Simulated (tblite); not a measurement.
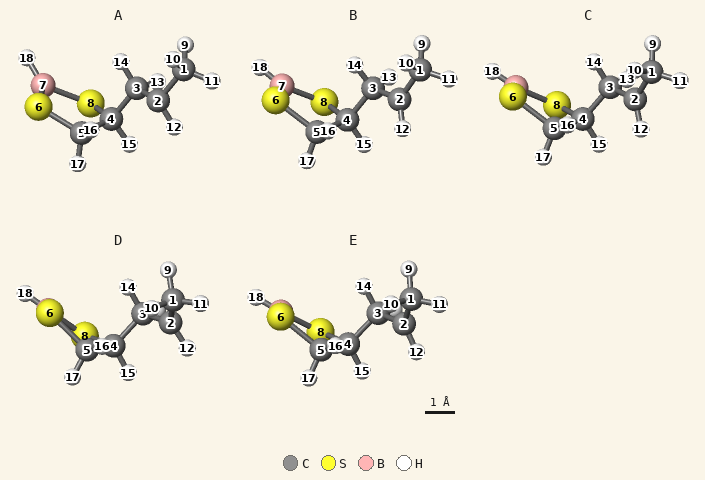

5 geometries from one relaxation of C$_{5}$H$_{10}$BS$_{2}$ (multiplicity 2), in shuffled order. The picture is a ball-and-stick view, seen at a tilt.

Level of theory: GFN2-xTB geometry optimisation, gas phase (tblite 0.8.0). 

> Put them in the order of the run, from the start to the converged end.

A, B, C, E, D. They are steps 0, 20, 69, 86, 113, at +98.0 kJ/mol, +5.81 kJ/mol, +3.26 kJ/mol, +1.80 kJ/mol relative to the last. Over 113 geometry steps the energy falls by 98.0 kJ/mol. The atom that moves furthest after the best rigid fit is H10 (1.14 Å). Largest moves by element: H 1.14 Å, S 0.83 Å, C 0.70 Å, B 0.33 Å. Among the contacts that change: B7–S8 1.880 → 1.774 Å, C4–S8 1.775 → 1.851 Å, C5–S6 1.783 → 1.840 Å, C1–C2 1.520 → 1.477 Å. Bond angles that change, for instance: S6–B7–S8 102.5° → 115.7°, C1–C2–C3 112.8° → 122.2°, C1–C2–H12 110.3° → 119.4°. Cost: 0.53 s on 1 thread of AMD EPYC 9R45 96-Core Processor (shared host).
